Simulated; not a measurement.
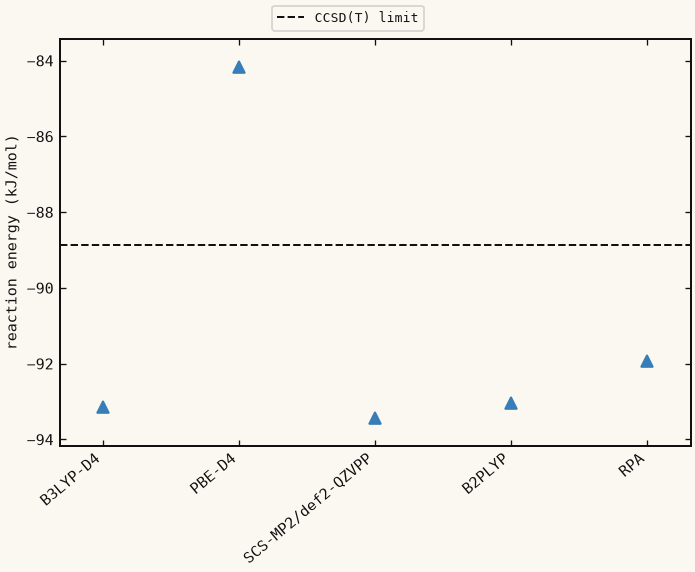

Electronic reaction energy of CH₅BS (BCS) + BSiNH₄ (B1N[SiH2]1) → B₂SiNH₅ (BN1B[SiH2]1) + CH₄S (CS) (SMILES in brackets) at several levels (functionals in def2-TZVPP unless a basis is named), isolated molecules at PBE0-D4 triple-zeta geometries, minima by their frequencies, no zero-point or thermal terms. The line is frozen-core CCSD(T) at the basis limit (MP2 extrapolated from triple and quadruple zeta, plus CCSD(T) less MP2 in a smaller set). B2PLYP and RPA hold a correlation term that converges slowly with the basis, so part of the distance to the limit is basis error. No dispersion term is added to B2PLYP. The distance of SCS-MP2/def2-QZVPP to the limit includes basis error.

**What range do the values span, the line included?**

From −93.4 kJ/mol (SCS-MP2/def2-QZVPP) to −84.2 kJ/mol (PBE-D4).

**What do zero-point energy and temperature add?**

Zero-point change 3.7 kJ/mol; at 298.15 K and 1 bar the CCSD(T) limit plus thermal terms gives an enthalpy of reaction of −85.4 and a free energy of −82.4 kJ/mol (harmonic PBE0-D4 modes, ideal gas).
